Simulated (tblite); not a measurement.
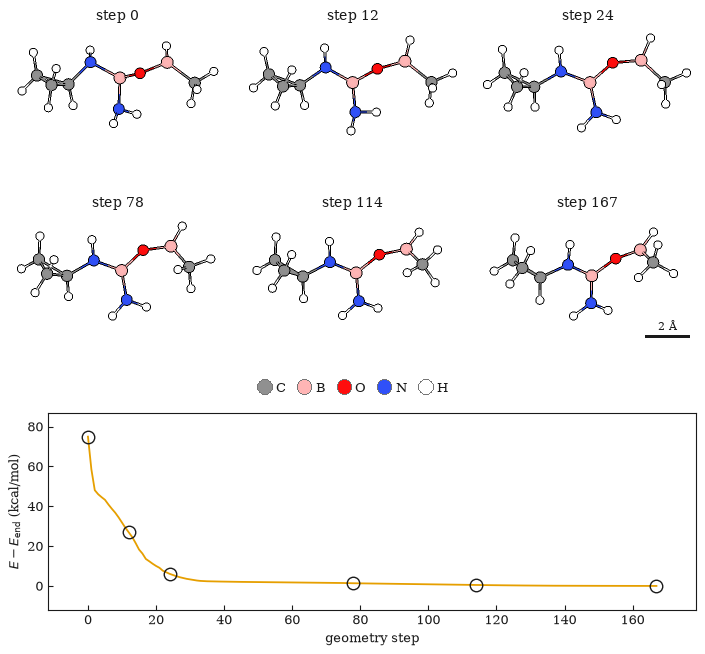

Frames of a relaxation of C$_{4}$H$_{12}$B$_{2}$N$_{2}$O, marked on the history of the run. The picture is a ball-and-stick view, seen face on.

Method: tblite, GFN2-xTB geometry optimisation, gas phase. 

### What happens along the run?

The energy falls by 75.0 kcal/mol in 167 geometry steps. The atom that moves furthest after the best rigid fit is an H atom (1.99 Å). By element the largest moves are H 1.99 Å, O 1.87 Å, N 0.82 Å, B 0.80 Å, C 0.74 Å. Some distances before and after: B–O 1.457 → 1.309 Å, B–N 1.539 → 1.412 Å, B–O 1.489 → 1.364 Å, H–N 1.049 → 1.008 Å. Among the angles between lasting bonds that change: B–O–B 106.9° → 146.7°, B–N–C 106.5° → 129.2°, B–N–H 109.9° → 124.4°. Among other motions, torsion angles change about B–O by about 130°. From step 0 to 12: the O atom moves most (0.82 Å), energy −48.1 kcal/mol. From step 12 to 24: an H atom moves most (0.61 Å), energy −20.8 kcal/mol. From step 24 to 78: an H atom moves most (0.64 Å), energy −4.72 kcal/mol. From step 78 to 114: an H atom moves most (0.79 Å), energy −0.85 kcal/mol. From step 114 to 167: an H atom moves most (0.78 Å), energy −0.50 kcal/mol.

Time and hardware: the GFN2-xTB geometry optimisation behind this (21 atoms in its input) needed 2 s of wall time on one thread of Arm Neoverse N1, with a peak memory of 0.18 GiB. The host was shared, so the time is rough.
